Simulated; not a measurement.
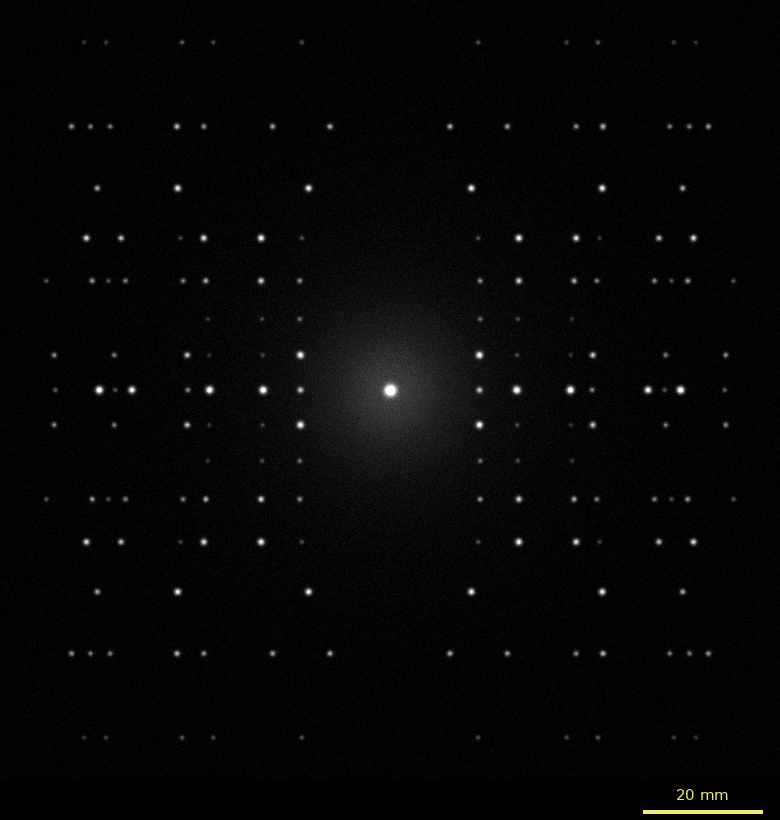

Simulated X-ray rotation photograph: Mo Kα radiation (λ = 0.7107 Å), cylindrical film of radius 57.3 mm unrolled, rotation axis vertical and normal to the beam, kinematic intensities without Lorentz or polarisation factors, the film spanning ±63° about the beam; spots down to d = 0.67 Å.

**Measure the layer lines and find the identity period along the axis.**

The first layer line lies 5.9 mm from the equator, so tan ν = 0.103, sin ν = 0.102 and the period is λ/sin ν = 6.95 Å. Further lines follow at 12.0, 18.5, 25.7, 34.1, 44.5, 58.7 mm.

The crystal is Be3BN3, space group P4/mmm (No. 123), a = 2.705 Å, c = 6.951 Å. Structure: coordinates from a relaxation with DFT PBE, scalar-relativistic, plane waves, PAW; the starting structure was generated, so it need not be a known form of this composition.

**About which axis was it rotated?**

About [001], whose length in the conventional cell is 6.951 Å.

Run time: the PBE cell relaxation behind this (7 atoms in its input) needed 12 s on one thread (processor not recorded). The program was a development build.
